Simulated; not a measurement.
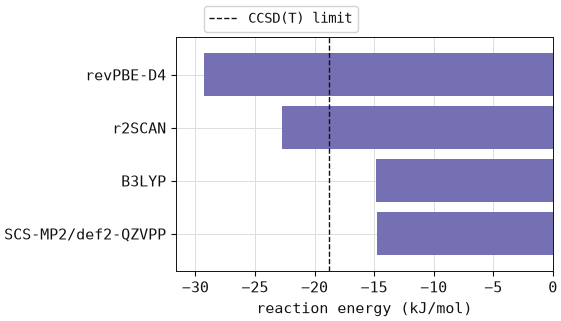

Electronic reaction energy of AsPH₄O (PO[AsH2]) + BPH₄S (PBS) → BP₂H₅S (PBSP) + AsH₃O (O[AsH2]) (SMILES in brackets) at several levels (functionals in def2-TZVPP unless a basis is named), isolated molecules at PBE0-D4 triple-zeta geometries, minima by their frequencies, no zero-point or thermal terms. The line is frozen-core CCSD(T) at the basis limit (MP2 extrapolated from triple and quadruple zeta, plus CCSD(T) less MP2 in a smaller set). No dispersion term is added to r2SCAN and B3LYP. The distance of SCS-MP2/def2-QZVPP to the limit includes basis error.

What range do the values span, the line included?

From −29.3 kJ/mol (revPBE-D4) to −14.8 kJ/mol (SCS-MP2/def2-QZVPP).

Give the values.

```tsv
level	kJ/mol	less CCSD(T) limit
revPBE-D4	−29.3	−10.5
r2SCAN	−22.7	−3.9
B3LYP	−14.9	3.9
SCS-MP2/def2-QZVPP	−14.8	4.0
CCSD(T) limit	−18.8	0.0
```

Note: no scalar relativity up to krypton; outer-core shells are correlated without core-valence functions, which makes the correlated values less sure; one conformer of each flexible molecule.
